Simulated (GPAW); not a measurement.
# Band structure of GeSe

A single layer of GeSe with a rectangular cell, 2.6 Å from its lowest to its highest nuclei; a = 4.243 Å and b = 3.979 Å in the plane. The bands below were computed with PBE in GPAW (a plane-wave cutoff of 450 eV). Dots are the computed points. Zero is the top of the valence band.

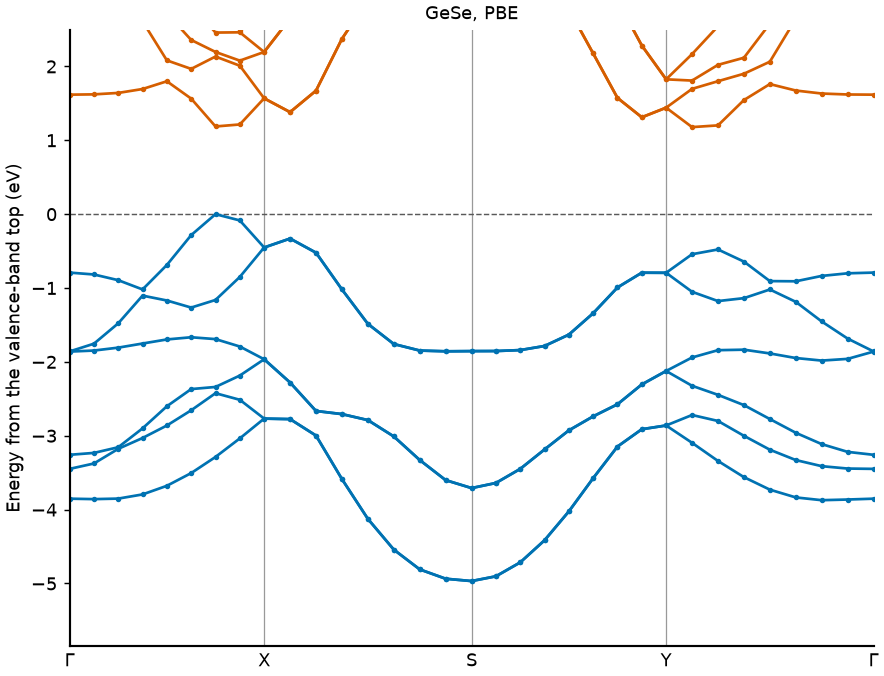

## Questions

1. Where on the path does the valence band peak?
2. Where is the bottom of the conduction band?
3. Is the gap on this path direct, and how large is it?

## Answers

1. Between X and Γ (about 25 % of the way from X).
2. Between Y and Γ (about 13 % of the way from Y). Another minimum, between X and Γ (about 25 % of the way from X), lies only 9 meV higher.
3. It is indirect, but only by 9 meV: 1.18 eV.

PBE as a rule gives too small a gap, so the measured one is probably larger. The run leaves out spin–orbit coupling, which splits some of these bands by up to a few tenths of an eV.

Wall times in the study that this comes from, which may hold more runs than are used here (GPAW, PBE, GeSe, 4 atoms, cutoff 450 eV), all on 16 MPI ranks of Arm Neoverse V2, shared host:

| run | k-mesh | wall time |
| --- | --- | --- |
| SCF | 8×8×1 | 7.4 s |
| bands | – | 6.7 s |

Each time is that of one step. Some steps read the files of earlier runs, which need not all be listed here.
